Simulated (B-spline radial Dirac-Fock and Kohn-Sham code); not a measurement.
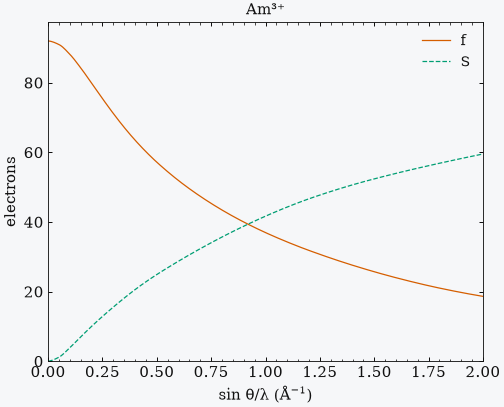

The X-ray form factor f and the incoherent scattering function S against sin θ/λ. The figure is for the ion Am³⁺, configuration [Rn] 5f5 7s1, which is not the ground configuration. Level of theory: the spherical Dirac–Fock density (average of configuration), S by Waller and Hartree; calculated with a radial B-spline solver.

Q: Where has f fallen to half its forward value?

A: Near sin θ/λ = 0.73 Å⁻¹.

Q: What is f at sin θ/λ = 1.00 Å⁻¹?

A: 37.0 electrons.

Q: Where do f and S cross?

A: Between sin θ/λ = 0.90 Å⁻¹ and sin θ/λ = 1.00 Å⁻¹.

Q: How many electrons does the species have?

A: 92, the value of f at zero angle.
